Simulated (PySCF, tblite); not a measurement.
**C8H11B: geometry, infrared bands and NMR shifts**

Aim: predict the infrared bands and NMR shifts of C8H11B (`BC1=CC=CCCC1=C`).

Computed with tblite 0.8.0 and PySCF 2.14.0, with density-fitted response routines of our own, on a single molecule in the gas phase. Atoms are numbered from 0 throughout.

### 1 The molecule as given

20 atoms, charge 0, multiplicity 1; geometry from: force field or distance geometry start.

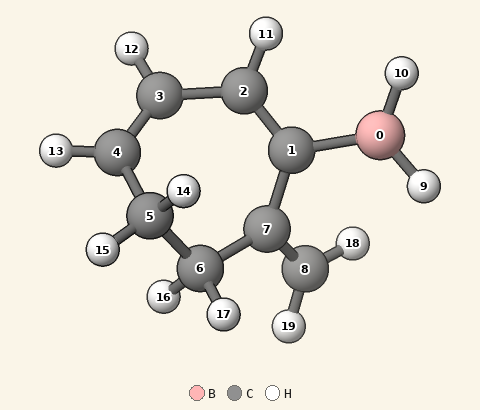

As it starts; boron pink, carbon grey, hydrogen white, atoms numbered.

### 2 Optimising the geometry with GFN2-xTB

Job settings and geometry (Å):

```
{"job": {"kind": "relax", "xc": "GFN2-xTB", "basis": "xTB"}, "charge": 0, "multiplicity": 1}
B      2.502700     0.602500     0.768800
C      1.037300     0.516500     0.148800
C      0.328000     1.640100     0.062400
C     -1.060900     1.721000    -0.473100
C     -2.001800     0.805600    -0.176500
C     -1.746900    -0.368300     0.708600
C     -0.799300    -1.368500     0.041900
C      0.556100    -0.799800    -0.340500
C      1.341700    -1.551600    -1.131600
H      3.152500    -0.367100     0.891500
H      2.919900     1.635700     1.153100
H      0.766600     2.589100     0.330200
H     -1.350900     2.598700    -1.010800
H     -2.999300     0.958000    -0.567100
H     -1.325400    -0.017600     1.684900
H     -2.709900    -0.873500     0.938400
H     -1.303600    -1.777300    -0.855000
H     -0.638100    -2.222500     0.748700
H      2.310600    -1.194200    -1.442800
H      1.015700    -2.516300    -1.483000
```

Launch:

```
> OMP_NUM_THREADS=1 python probes_run.py task.json out
```

The driver reads the jobs from task.json and runs them one after another.

Output:

```text
step      E/eV     max force
  0    -649.94388    2.297
  1    -650.03003    1.183
  2    -650.05665    0.332
  3    -650.06836    0.356
  4    -650.07804    0.231
  5    -650.08174    0.136
  6    -650.08430    0.114
  7    -650.08784    0.169
  8    -650.09028    0.129
  9    -650.09146    0.095
 10    -650.09201    0.074
 11    -650.09250    0.062
 12    -650.09324    0.065
 13    -650.09392    0.079
 14    -650.09457    0.083
 15    -650.09516    0.069
 16    -650.09586    0.080
 17    -650.09657    0.077
 18    -650.09711    0.051
 19    -650.09743    0.036
 20    -650.09766    0.036
 21    -650.09792    0.047
 22    -650.09822    0.041
 23    -650.09850    0.037
 24    -650.09875    0.034
 25    -650.09902    0.040
 26    -650.09933    0.046
 27    -650.09968    0.052
 28    -650.10008    0.062
 29    -650.10051    0.053
 30    -650.10097    0.066
 31    -650.10137    0.056
 32    -650.10168    0.045
 33    -650.10195    0.053
 34    -650.10225    0.048
 35    -650.10254    0.039
 36    -650.10274    0.025
 37    -650.10285    0.019
 38    -650.10295    0.021
 39    -650.10307    0.032
 40    -650.10323    0.033
 41    -650.10336    0.023
 42    -650.10346    0.021
 43    -650.10353    0.020
 44    -650.10360    0.021
 45    -650.10367    0.016
 46    -650.10371    0.015
 47    -650.10374    0.013
 48    -650.10376    0.011
 49    -650.10380    0.012
 50    -650.10383    0.013
 51    -650.10387    0.012
 52    -650.10391    0.015
 53    -650.10394    0.012
 54    -650.10397    0.013
 55    -650.10400    0.014
 56    -650.10403    0.012
 57    -650.10405    0.011
 58    -650.10408    0.012
 59    -650.10410    0.012
 60    -650.10412    0.009
```

Step by step: (not every step is listed)

| step | energy from step 0 (eV) | largest force (eV/Å) |
| --- | --- | --- |
| 0 | 0.0000 | 2.2971 |
| 1 | -0.0861 | 1.1832 |
| 2 | -0.1128 | 0.3317 |
| 3 | -0.1245 | 0.3564 |
| 4 | -0.1342 | 0.2306 |
| 5 | -0.1379 | 0.1363 |
| 6 | -0.1404 | 0.1144 |
| 7 | -0.1440 | 0.1688 |
| 8 | -0.1464 | 0.1295 |
| 12 | -0.1494 | 0.0647 |
| 16 | -0.1520 | 0.0802 |
| 20 | -0.1538 | 0.0362 |
| 24 | -0.1549 | 0.0339 |
| 28 | -0.1562 | 0.0617 |
| 32 | -0.1578 | 0.0454 |
| 36 | -0.1589 | 0.0254 |
| 40 | -0.1594 | 0.0330 |
| 44 | -0.1597 | 0.0209 |
| 48 | -0.1599 | 0.0112 |
| 52 | -0.1600 | 0.0146 |
| 55 | -0.1601 | 0.0136 |
| 56 | -0.1601 | 0.0117 |
| 57 | -0.1602 | 0.0114 |
| 58 | -0.1602 | 0.0117 |
| 59 | -0.1602 | 0.0122 |
| 60 | -0.1602 | 0.0086 |

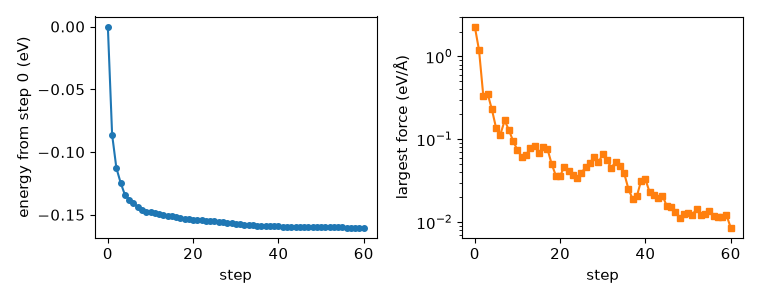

Energy and force, step by step.

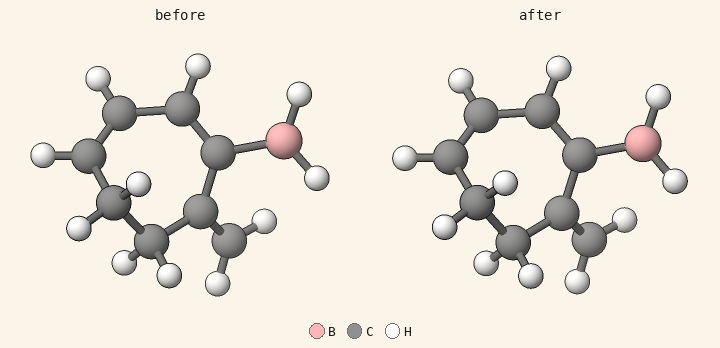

The geometry before (left) and after (right).

Distances of close pairs at the start and the end, largest changes first:

| bond | before (Å) | after (Å) | change (Å) |
| --- | --- | --- | --- |
| B0–C1 | 1.593 | 1.543 | -0.050 |
| C2–C3 | 1.491 | 1.444 | -0.047 |
| C1–C2 | 1.332 | 1.358 | +0.026 |
| C6–H17 | 1.120 | 1.095 | -0.025 |
| C5–H14 | 1.120 | 1.095 | -0.025 |
| C5–H15 | 1.111 | 1.091 | -0.020 |
| C7–C8 | 1.345 | 1.329 | -0.016 |
| C6–H16 | 1.107 | 1.093 | -0.014 |

The next job starts from the end point, and lists it.

### 3 Infrared spectrum with GFN2-xTB

Job settings and geometry (Å):

```
{"job": {"kind": "ir", "xc": "GFN2-xTB", "basis": "xTB"}, "charge": 0, "multiplicity": 1}
B      2.423634     0.564792     0.838107
C      1.032746     0.483178     0.175076
C      0.300254     1.614112     0.007391
C     -1.054520     1.697551    -0.485158
C     -1.992950     0.804139    -0.166501
C     -1.700766    -0.347040     0.740163
C     -0.795956    -1.371218     0.053030
C      0.548618    -0.814960    -0.347300
C      1.326590    -1.497747    -1.180869
H      3.023008    -0.409443     1.082144
H      2.859220     1.608153     1.141665
H      0.763992     2.563725     0.248514
H     -1.305580     2.568560    -1.076980
H     -3.002035     0.911660    -0.537663
H     -1.183557     0.017903     1.633694
H     -2.627056    -0.833440     1.050199
H     -1.298756    -1.767819    -0.833039
H     -0.633078    -2.210608     0.737393
H      2.296335    -1.134672    -1.474135
H      1.014708    -2.436147    -1.608768
```

Output:

```text
mode    cm-1     km/mol
  1      29.7      0.27
  2     120.3      0.04
  3     196.1      0.94
  4     235.1      0.52
  5     259.4      0.95
  6     278.8      0.62
  7     322.6      0.64
  8     353.9      1.34
  9     430.8      0.38
 10     469.6      3.34
 11     550.7      3.22
 12     604.6      7.18
 13     697.9      4.35
 14     706.1      9.01
 15     723.7      3.55
 16     770.2     19.84
 17     822.6    112.12
 18     838.6     28.64
 19     864.2      6.05
 20     882.3     21.27
 21     900.0      4.35
 22     902.2      1.09
 23     913.5      0.61
 24     973.9      1.96
 25    1034.1      0.95
 26    1062.2      5.86
 27    1092.3      5.43
 28    1106.6      0.77
 29    1160.3      0.49
 30    1198.2      7.46
 31    1219.1     62.54
 32    1229.7      4.60
 33    1256.8     63.10
 34    1311.1      0.49
 35    1324.4      3.21
 36    1336.3     25.74
 37    1365.3      3.71
 38    1414.0      1.17
 39    1463.6      1.63
 40    1476.9      0.67
 41    1570.2     97.60
 42    1661.1      8.13
 43    1676.2      8.45
 44    2629.6    167.43
 45    2663.5    137.21
 46    2930.1     26.17
 47    2940.2     26.33
 48    2965.1     42.94
 49    2988.9     53.06
 50    3032.0     33.43
 51    3047.4     44.10
 52    3074.1     61.73
 53    3099.9     30.38
 54    3128.2     36.95
```

The strongest bands and the atoms that carry them (share of the mass-weighted mode):

| cm⁻¹ | km/mol | atoms |
| --- | --- | --- |
| 823 | 112.1 | H9 31 %, H10 28 %, B0 23 % |
| 1219 | 62.5 | H9 17 %, H10 15 %, B0 14 % |
| 1257 | 63.1 | H11 39 %, C7 14 %, C1 12 % |
| 1570 | 97.6 | C2 49 %, C1 41 % |
| 2630 | 167.4 | H10 69 %, H9 27 % |
| 2664 | 137.2 | H9 65 %, H10 24 %, B0 11 % |
| 2989 | 53.1 | H15 91 % |
| 3074 | 61.7 | H13 84 % |

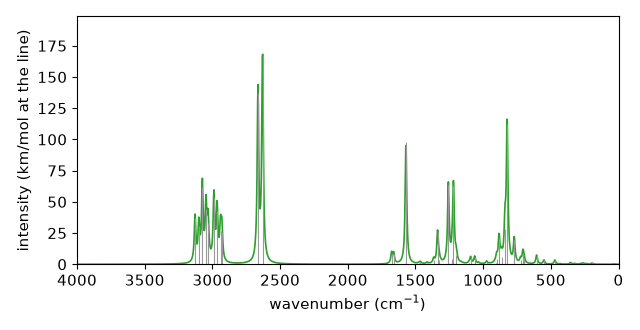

The infrared spectrum from these modes, unscaled. Lines are broadened to a width of 14 cm⁻¹ (Lorentzian).

### 4 Shielding tensors: PBE0/pcSseg-1

Same as in step 3 but for these lines:

```diff
@@ -1,2 +1,2 @@
-{"job": {"kind": "ir", "xc": "GFN2-xTB", "basis": "xTB"}, "charge": 0, "multiplicity": 1}
+{"job": {"kind": "nmr", "xc": "PBE0", "basis": "pcSseg-1"}, "charge": 0, "multiplicity": 1}
 B      2.423634     0.564792     0.838107
```

With the program's defaults for keys left out, this is: GIAO PBE0/pcSseg-1 NMR shielding, non-relativistic, gas phase.

Output:

```text
coarse grid: 16600 points
cycle   1  E = -335.6766549162  dE =  1.229e+00  |g| = 4.109e-01  |ddm| = 4.140e+00
cycle   2  E = -335.6737273519  dE =  2.928e-03  |g| = 4.385e-01  |ddm| = 9.487e-01
cycle   3  E = -335.7250046613  dE = -5.128e-02  |g| = 9.874e-02  |ddm| = 5.483e-01
cycle   4  E = -335.7271459767  dE = -2.141e-03  |g| = 4.204e-02  |ddm| = 1.200e-01
cycle   5  E = -335.7275956645  dE = -4.497e-04  |g| = 9.462e-03  |ddm| = 4.921e-02
cycle   6  E = -335.7276192173  dE = -2.355e-05  |g| = 2.845e-03  |ddm| = 1.234e-02
cycle   7  E = -335.7276210583  dE = -1.841e-06  |g| = 1.029e-03  |ddm| = 3.351e-03
final grid: 159968 points
cycle   8  E = -335.7825816773  dE = -6.640e-05  |g| = 9.064e-03  |ddm| = 5.061e-02
cycle   9  E = -335.7825712825  dE =  1.039e-05  |g| = 1.111e-02  |ddm| = 2.153e-02
cycle  10  E = -335.7826034618  dE = -3.218e-05  |g| = 2.123e-03  |ddm| = 1.296e-02
cycle  11  E = -335.7826045692  dE = -1.107e-06  |g| = 4.088e-04  |ddm| = 2.183e-03
cycle  12  E = -335.7826046100  dE = -4.083e-08  |g| = 9.746e-05  |ddm| = 4.404e-04
cycle  13  E = -335.7826046121  dE = -2.054e-09  |g| = 5.170e-05  |ddm| = 1.581e-04
cycle  14  E = -335.7826046128  dE = -7.228e-10  |g| = 1.179e-05  |ddm| = 6.298e-05
converged SCF energy = -335.7826046128

GIAO shielding tensors (ppm)
atom      isotropic    diamagn.    paramagn.     s11        s22        s33       span
  0 B       26.295     193.005    -166.709    -22.688    -12.856    114.431    137.119
  1 C       20.391     253.371    -232.980    -75.306    -25.929    162.407    237.713
  2 C       19.019     254.254    -235.235    -81.070      1.479    136.648    217.718
  3 C       48.112     254.551    -206.439    -65.064     59.456    149.946    215.010
  4 C       33.425     256.822    -223.397    -90.422     27.545    163.152    253.574
  5 C      155.592     249.355     -93.764    142.705    159.868    164.202     21.497
  6 C      134.260     246.594    -112.333     85.381    153.973    163.428     78.047
  7 C       26.029     259.343    -233.314    -95.116     30.129    143.074    238.191
  8 C       68.975     251.361    -182.387    -33.265     84.443    155.746    189.011
  9 H       24.721      30.636      -5.915     18.493     27.316     28.352      9.859
 10 H       24.914      30.243      -5.329     19.231     27.265     28.246      9.015
 11 H       24.284      31.719      -7.435     22.353     23.893     26.606      4.253
 12 H       25.027      29.769      -4.741     23.441     24.115     27.526      4.084
 13 H       24.632      30.544      -5.912     21.626     25.176     27.094      5.467
 14 H       29.201      30.969      -1.768     26.419     27.845     33.338      6.919
 15 H       29.629      29.829      -0.200     25.506     27.781     35.599     10.092
 16 H       28.322      31.312      -2.989     24.231     29.351     31.385      7.153
 17 H       28.296      30.378      -2.082     22.589     28.276     34.021     11.432
 18 H       26.728      31.736      -5.008     23.113     25.993     31.078      7.965
 19 H       26.483      30.893      -4.410     23.440     25.511     30.498      7.057
```

Run time: 80 s. Hardware: 1 thread of Arm Neoverse N1, shared host; peak memory 0.94 GiB.

Shifts follow as δ = σ(reference) − σ, with reference shieldings (ppm) from runs at the same level and on the same kind of geometry: ¹H TMS 31.72, ¹³C TMS 186.9, ¹¹B BF3·OEt2 100.1. The references are single molecules in the gas phase. Atoms listed in one row are averaged.

| atoms | environment | σ (ppm) | δ (ppm) | δ scaled to CDCl3 |
| --- | --- | --- | --- | --- |
| C2 | alkene CH | 19.0 | 167.9 | 162.0 |
| C1 | fully substituted alkene carbon | 20.4 | 166.5 | 160.6 |
| C7 | fully substituted alkene carbon | 26.0 | 160.9 | 155.1 |
| C4 | alkene CH | 33.4 | 153.5 | 147.9 |
| C3 | alkene CH | 48.1 | 138.8 | 133.6 |
| C8 | terminal =CH2 carbon | 69.0 | 118.0 | 113.2 |
| C6 | allylic sp3 CH2 | 134.3 | 52.7 | 49.5 |
| C5 | allylic sp3 CH2 | 155.6 | 31.3 | 28.7 |
| H11 | hydrogen on an alkene CH | 24.28 | 7.43 | 7.11 |
| H13 | hydrogen on an alkene CH | 24.63 | 7.09 | 6.79 |
| H9, H10 | hydrogen on a boron bonded to C | 24.82 | 6.90 | – |
| H12 | hydrogen on an alkene CH | 25.03 | 6.69 | 6.41 |
| H19 | hydrogen on a terminal =CH2 carbon | 26.48 | 5.23 | 5.04 |
| H18 | hydrogen on a terminal =CH2 carbon | 26.73 | 4.99 | 4.81 |
| H16, H17 | hydrogen on an allylic sp3 CH2 | 28.31 | 3.41 | 3.32 |
| H14, H15 | hydrogen on an allylic sp3 CH2 | 29.41 | 2.30 | 2.28 |
| B0 | boron bonded to C, 2 H | 26.3 | 73.8 | – |

The scaled column applies a straight-line fit of computed shieldings to shifts measured in CDCl3 (root-mean-square error 0.16 ppm for H, 1.9 ppm for C).

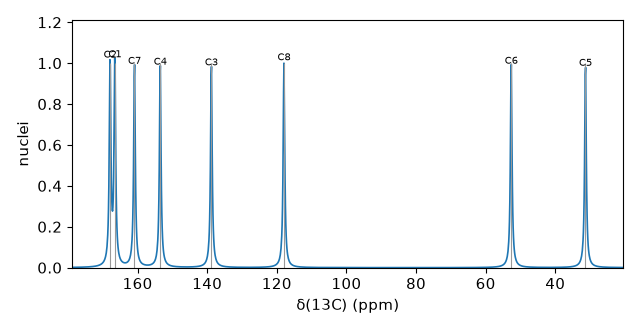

¹³C lines at the computed shifts, without couplings. Lines are broadened to a width of 0.55 ppm (Lorentzian).

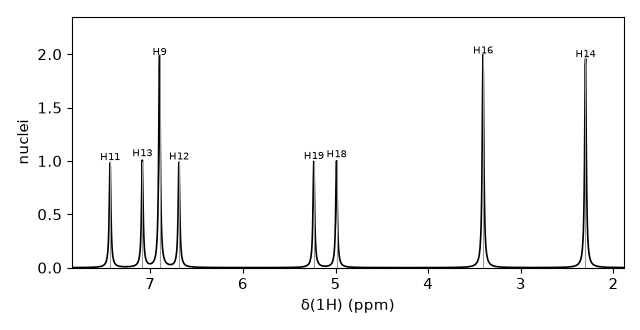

¹H lines at the computed shifts, without couplings. Lines are broadened to a width of 0.02 ppm (Lorentzian).

Charges from the same density, by scheme (e):

| atoms | Mulliken | IAO | Hirshfeld | ESP fit |
| --- | --- | --- | --- | --- |
| B0 | 0.23 | -0.01 | 0.11 | 0.25 |
| C1 | -0.32 | -0.14 | -0.07 | -0.23 |
| C2 | -0.06 | -0.07 | 0.00 | 0.04 |
| C3 | -0.06 | -0.18 | -0.05 | -0.30 |
| C4 | -0.14 | -0.11 | -0.02 | -0.14 |
| C5 | -0.19 | -0.27 | -0.07 | -0.06 |
| C6 | -0.09 | -0.25 | -0.06 | -0.09 |
| C7 | -0.31 | 0.02 | 0.01 | 0.31 |
| C8 | -0.07 | -0.33 | -0.11 | -0.67 |

Mulliken charges:

B0 0.23; C1 -0.32; C2 -0.06; C3 -0.06; C4 -0.14; C5 -0.19; C6 -0.09; C7 -0.31; C8 -0.07; H9 -0.01; H10 -0.04; H11 0.11; H12 0.10; H13 0.10; H14 0.15; H15 0.13; H16 0.13; H17 0.14; H18 0.10; H19 0.09

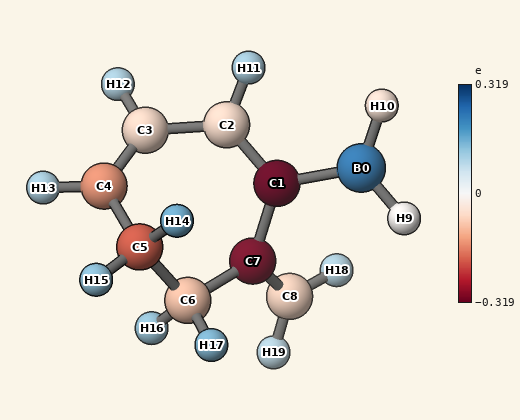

Mulliken charges, as colours on the atoms.

Mayer bond orders: B0–C1 1.05, C1–C2 1.72, C2–C3 1.12, C3–C4 1.81, C4–C5 1.05, C5–C6 1.05, C6–C7 1.01, C7–C8 1.99, C7–C1 1.01.

Ring of atoms C1, C2, C3, C4, C5, C6, C7: NICS(0) 0.9, NICS(1) -3.0, NICS(1)zz 2.3 ppm (means of both faces).

### 5 What came out

| quantity | value |
| --- | --- |
| strongest single infrared mode (GFN2-xTB) | 2630 cm⁻¹, 167 km/mol |
| zero-point energy (GFN2-xTB) | 101.9 kcal/mol |
| ¹³C shifts against TMS (PBE0/pcSseg-1) | 167.9, 166.5, 160.9, 153.5, 138.8, 118.0, 52.7, 31.3 ppm |
| ¹H shifts against TMS (PBE0/pcSseg-1, means over atoms taken as alike) | 7.43, 7.09, 6.90, 6.69, 5.23, 4.99, 3.41, 2.30 ppm |
| ¹¹B shifts against BF3·OEt2 (PBE0/pcSseg-1) | 73.8 ppm |

What this shows: Over 60 steps the energy fell by 0.160 eV; of the close pairs, B0–C1 changed most, 1.593 to 1.543 Å. No mode is imaginary among the 54: a minimum at this level. The strongest single mode, at 2630 cm⁻¹, moves mainly H10. GFN2-xTB is a fitted tight-binding method: band positions and strengths are rough. Its intensities can rank the bands wrongly. At PBE0/pcSseg-1: The largest span, 254 ppm, is at C4, where the paramagnetic term is -223 ppm.
